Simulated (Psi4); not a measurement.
## SiH$_{4}$O: molecular dynamics (part 1 of 2)

SiH$_{4}$O, computed with r2SCAN/6-31G*, RKS, dispersion D4 (Psi4 1.11).

The geometry comes from this level: PBE0-D4/def2-TZVP.

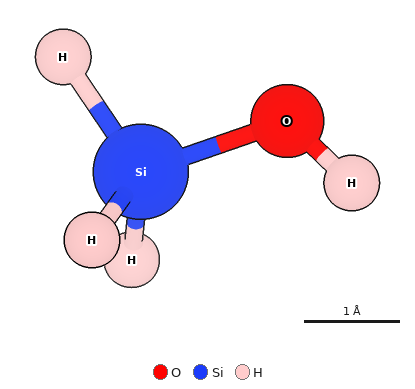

The starting structure (ball-and-stick view, seen at a tilt). Bond lengths as drawn: H–O 0.96 Å, H–Si 1.48 to 1.49 Å and O–Si 1.65 Å.

## The input (run.py)
```python
import numpy as np
from ase.calculators.psi4 import Psi4
from ase import Atoms
from ase import units
from ase.md.velocitydistribution import MaxwellBoltzmannDistribution, Stationary
from ase.md.verlet import VelocityVerlet

a = Atoms(['O', 'Si', 'H', 'H', 'H', 'H'], positions=[
    [0.636700, -1.030300, 0.419000],
    [-0.035700, 0.346500, -0.187000],
    [0.069100, -1.629200, 0.904700],
    [-1.128300, 0.045700, -1.152800],
    [1.060500, 1.064900, -0.875600],
    [-0.602300, 1.202400, 0.891700],
])
calc = Psi4(atoms=a, method='r2scan-d4', basis='6-31G*', memory='1600MB', num_threads=1, charge=0, multiplicity=1, label='h4osi')
a.calc = calc

MaxwellBoltzmannDistribution(a, temperature_K=1000.0, rng=np.random.default_rng(557))
Stationary(a)
dyn = VelocityVerlet(a, 0.25 * units.fs)
def show():
    ep, ek = a.get_potential_energy(), a.get_kinetic_energy()
    print(f'step {dyn.nsteps:3d}  Epot {ep:14.6f}  Ekin {ek:9.6f}  Etot {ep + ek:14.6f} eV  T {a.get_temperature():7.1f} K')
dyn.attach(show)
dyn.run(15)
```

Machine: 1 thread of AMD EPYC (Zen 3), 192 GiB of memory available, shared host.

Launch command:
```bash
python run.py
```

## What the program printed
```
gradient() will perform analytic gradient computation.

   => Loading Basis Set <=

    Name: 6-31G*
    Role: ORBITAL
    Keyword: BASIS

   => R2SCAN-D4(BJ,EEQ)ATM: Empirical Dispersion <=

        a1 =       0.515592
        a2 =       5.773429
       alp =      16.000000
        s6 =       1.000000
        s8 =       0.601875
        s9 =       1.000000
        ga =       3.000000
        gc =       2.000000
        wf =       6.000000

         ---------------------------------------------------------
                                   SCF
                              RKS Reference
                        1 Threads,   1525 MiB Core
         ---------------------------------------------------------

  ==> Geometry <==

    Molecular point group: c1
    Full point group: C1

    Geometry (in Angstrom), charge = 0, multiplicity = 1:

       Center              X                  Y                   Z               Mass
    ------------   -----------------  -----------------  -----------------  -----------------
         O            0.473299481091    -0.877442664663     0.384683512533    15.994914619570
         SI          -0.221527825216     0.465854407565    -0.211231593574    27.976926534650
         H           -0.210591883950    -1.427766769565     0.796122129393     1.007825032230
         H           -1.291127665703     0.024552240413    -1.190062460083     1.007825032230
         H            0.945727616978     1.103552725255    -0.873967146554     1.007825032230
         H           -0.806067010298     1.293332269044     1.026427899405     1.007825032230

  Running in c1 symmetry.

  Rotational constants: A =      2.27779  B =      0.48026  C =      0.47212 [cm^-1]
  Rotational constants: A =  68286.54325  B =  14397.68455  C =  14153.76062 [MHz]
  Nuclear repulsion =   65.024308249461342

  Charge       = 0
  Multiplicity = 1
  Electrons    = 26
  Nalpha       = 13
  Nbeta        = 13

  ==> Algorithm <==

  SCF Algorithm Type is DF.
  DIIS enabled.
  MOM disabled.
  Fractional occupation disabled.
  Guess Type is SAD.
  Energy threshold   = 1.00e-08
  Density threshold  = 1.00e-08
  Integral threshold = 1.00e-12

  ==> Primary Basis <==

  Basis Set: 6-31G*
    Blend: 6-31G*
    Number of shells: 22
    Number of basis functions: 42
    Number of Cartesian functions: 42
    Spherical Harmonics?: false
    Max angular momentum: 2

  ==> DFT Potential <==

   => LibXC <=

    Version 7.1.2

   => Composite Functional: R2SCAN-D4BJEEQATM <=

    r2SCAN Meta-GGA XC Functional  (0.1021/acs.jpclett.0c02405)

    Deriv               =              1
    GGA                 =           TRUE
    Meta                =           TRUE

    Exchange Hybrid     =          FALSE
    MP2 Hybrid          =          FALSE

   => Exchange Functionals <=

    1.0000   XC_MGGA_X_R2SCAN

   => Correlation Functionals <=

    1.0000   XC_MGGA_C_R2SCAN

   => LibXC Density Thresholds  <==

    XC_MGGA_C_R2SCAN:  1.00E-15
    XC_MGGA_X_R2SCAN:  1.00E-11

   => Molecular Quadrature <=

    Radial Scheme          =       TREUTLER
    Pruning Scheme         =           NONE
    Nuclear Scheme         =       TREUTLER

    Blocking Scheme        =         OCTREE
    BS radius alpha        =              1
    Pruning alpha          =              1
    Radial Points          =             75
    Spherical Points       =            302
    Total Points           =         130954
    Total Blocks           =           1048
    Max Points             =            256
    Max Functions          =             42
    Weights Tolerance      =       1.00E-15

   => Loading Basis Set <=

    Name: (6-31G* AUX)
    Role: JKFIT
    Keyword: DF_BASIS_SCF

  ==> Integral Setup <==

  DFHelper Memory: AOs need 0.005 GiB; user supplied 0.746 GiB.
  SCF_SUBTYPE=INCORE selected. In-core MEM_DF algorithm will be used.
  Using in-core AOs.

  ==> MemDFJK: Density-Fitted J/K Matrices <==

    J tasked:                   Yes
    K tasked:                    No
    wK tasked:                   No
    Memory [MiB]:               764
    Algorithm:                 Core
    Schwarz Cutoff:           1E-12
    Mask sparsity (%):       0.1134
    Fitting Condition:        1E-10

   => Auxiliary Basis Set <=

  Basis Set: (6-31G* AUX)
    Blend: CC-PVDZ-JKFIT
    Number of shells: 96
    Number of basis functions: 311
    Number of Cartesian functions: 311
    Spherical Harmonics?: false
    Max angular momentum: 3

  Cached 100.0% of DFT collocation blocks in 0.371 [GiB].

  Minimum eigenvalue in the overlap matrix is 9.4899189842E-03.
  Reciprocal condition number of the overlap matrix is 1.6939593970E-03.
    Using symmetric orthogonalization.

  ==> Pre-Iterations <==

  SCF Guess: Superposition of Atomic Densities via on-the-fly atomic UHF (no occupation information).

   -------------------------
    Irrep   Nso     Nmo
   -------------------------
     A         42      42
   -------------------------
    Total      42      42
   -------------------------

  ==> Iterations <==

                           Total Energy        Delta E     RMS |[F,P]|

   @DF-RKS iter SAD:  -366.62385291468166   -3.66624e+02   0.00000e+00
   @DF-RKS iter   1:  -366.86884311869466   -2.44990e-01   1.57236e-02 ADIIS/DIIS
   @DF-RKS iter   2:  -366.39872435517680    4.70119e-01   2.94806e-02 ADIIS/DIIS
   @DF-RKS iter   3:  -367.03738454812657   -6.38660e-01   1.87927e-03 ADIIS/DIIS
   @DF-RKS iter   4:  -367.04059878527329   -3.21424e-03   6.49848e-04 ADIIS/DIIS
   @DF-RKS iter   5:  -367.04103437224086   -4.35587e-04   1.09025e-04 ADIIS/DIIS
   @DF-RKS iter   6:  -367.04104713178708   -1.27595e-05   1.19953e-05 DIIS
   @DF-RKS iter   7:  -367.04104726708340   -1.35296e-07   2.53005e-06 DIIS
   @DF-RKS iter   8:  -367.04104727643067   -9.34727e-09   3.36969e-07 DIIS
   @DF-RKS iter   9:  -367.04104727659842   -1.67745e-10   6.71002e-08 DIIS
   @DF-RKS iter  10:  -367.04104727660410   -5.68434e-12   5.72237e-09 DIIS
  Energy and wave function converged.

  ==> Post-Iterations <==

   Electrons on quadrature grid:
      Ntotal   =   25.9999982899 ; deviation = -1.710e-06

    Orbital Energies [Eh]
    ---------------------

    Doubly Occupied:

       1A    -65.857122     2A    -18.974786     3A     -5.225785
       4A     -3.569023     5A     -3.566553     6A     -3.566467
       7A     -0.971304     8A     -0.521999     9A     -0.435871
      10A     -0.347111    11A     -0.346268    12A     -0.300195
      13A     -0.264977

    Virtual:

      14A     -0.005456    15A      0.062379    16A      0.087301
      17A      0.101954    18A      0.126011    19A      0.222563
      20A      0.232575    21A      0.272427    22A      0.369267
      23A      0.549223    24A      0.580574    25A      0.661340
      26A      0.665583    27A      0.789731    28A      0.871064
      29A      0.985812    30A      0.991191    31A      1.040651
      32A      1.079656    33A      1.126224    34A      1.201150
      35A      1.342580    36A      1.736934    37A      1.881628
      38A      1.954818    39A      2.402932    40A      2.639601
      41A      2.972716    42A      3.696673

    Final Occupation by Irrep:
              A
    DOCC [    13 ]
    NA   [    13 ]
    NB   [    13 ]

  @DF-RKS Final Energy:  -367.04104727660410

   => Energetics <=

    Nuclear Repulsion Energy =             65.0243082494613418
    One-Electron Energy =                -636.4122247404136488
    Two-Electron Energy =                 235.2863412377067789
    DFT Exchange-Correlation Energy =     -30.9389303599514491
    Empirical Dispersion Energy =          -0.0005416634071460
    VV10 Nonlocal Energy =                  0.0000000000000000
    Total Energy =                       -367.0410472766041039

Computation Completed

Properties will be evaluated at   0.000000,   0.000000,   0.000000 [a0]

Properties computed using the SCF density matrix

 Multipole Moments:

 ------------------------------------------------------------------------------------
     Multipole            Electronic (a.u.)      Nuclear  (a.u.)        Total (a.u.)
 ------------------------------------------------------------------------------------

 L = 1.  Multiply by 2.5417464519 to convert [e a0] to [Debye]
 Dipole X            :          0.7019719           -1.2794441           -0.5774722
 Dipole Y            :         -1.0290999            0.9374758           -0.0916240
 Dipole Z            :          0.3219477           -0.2291365            0.0928113
 Magnitude           :                                                    0.5920161

 ------------------------------------------------------------------------------------

	total time  =          7 seconds =       0.12 minutes

         ------------------------------------------------------------
                                   SCF GRAD
         ------------------------------------------------------------

  ==> Geometry <==

    Molecular point group: c1
    Full point group: C1

    Geometry (in Angstrom), charge = 0, multiplicity = 1:

       Center              X                  Y                   Z               Mass
    ------------   -----------------  -----------------  -----------------  -----------------
         O            0.473299481091    -0.877442664663     0.384683512533    15.994914619570
         SI          -0.221527825216     0.465854407565    -0.211231593574    27.976926534650
         H           -0.210591883950    -1.427766769565     0.796122129393     1.007825032230
         H           -1.291127665703     0.024552240413    -1.190062460083     1.007825032230
         H            0.945727616978     1.103552725255    -0.873967146554     1.007825032230
         H           -0.806067010298     1.293332269044     1.026427899405     1.007825032230

  Nuclear repulsion =   65.024308249461342

  ==> Basis Set <==

  Basis Set: 6-31G*
    Blend: 6-31G*
    Number of shells: 22
    Number of basis functions: 42
    Number of Cartesian functions: 42
    Spherical Harmonics?: false
    Max angular momentum: 2

  ==> DFJKGrad: Density-Fitted SCF Gradients <==

    Gradient:                    1
    J tasked:                  Yes
    K tasked:                   No
    wK tasked:                  No
    Integrals threads:           1
    Memory [MiB]:             1144
    Schwarz Cutoff:          1E-12
    Fitting Condition:       1E-10

   => Auxiliary Basis Set <=

  Basis Set: (6-31G* AUX)
    Blend: CC-PVDZ-JKFIT
    Number of shells: 96
    Number of basis functions: 311
    Number of Cartesian functions: 311
    Spherical Harmonics?: false
    Max angular momentum: 3

  ==> DFT Potential <==

   => LibXC <=

    Version 7.1.2

   => Composite Functional: R2SCAN-D4BJEEQATM <=

    r2SCAN Meta-GGA XC Functional  (0.1021/acs.jpclett.0c02405)

    Deriv               =              1
    GGA                 =           TRUE
    Meta                =           TRUE

    Exchange Hybrid     =          FALSE
    MP2 Hybrid          =          FALSE

   => Exchange Functionals <=

    1.0000   XC_MGGA_X_R2SCAN

   => Correlation Functionals <=

    1.0000   XC_MGGA_C_R2SCAN

   => LibXC Density Thresholds  <==

    XC_MGGA_C_R2SCAN:  1.00E-15
    XC_MGGA_X_R2SCAN:  1.00E-11

   => Molecular Quadrature <=

    Radial Scheme          =       TREUTLER
    Pruning Scheme         =           NONE
    Nuclear Scheme         =       TREUTLER

    Blocking Scheme        =         OCTREE
    BS radius alpha        =              1
    Pruning alpha          =              1
    Radial Points          =             75
    Spherical Points       =            302
    Total Points           =         130954
    Total Blocks           =           1048
    Max Points             =            256
    Max Functions          =             42
    Weights Tolerance      =       1.00E-15

  -Total Gradient:
     Atom            X                  Y                   Z
    ------   -----------------  -----------------  -----------------
       1       -0.002994273277     0.026081197630    -0.013414944815
       2        0.011125314971    -0.021297630795    -0.009803504748
       3       -0.005895180187     0.005228804252    -0.002168521688
       4       -0.001738188293    -0.010831778770    -0.004279472044
       5        0.006578287948    -0.007977890406     0.001615853966
       6       -0.006816511763     0.009105562569     0.027852823590

	total time  =          1 seconds =       0.02 minutes
```

The Psi4 run behind this (6 atoms in its input) took 2.3 min on one thread of AMD EPYC 7R43 (Zen 3). The machine was shared with other jobs.
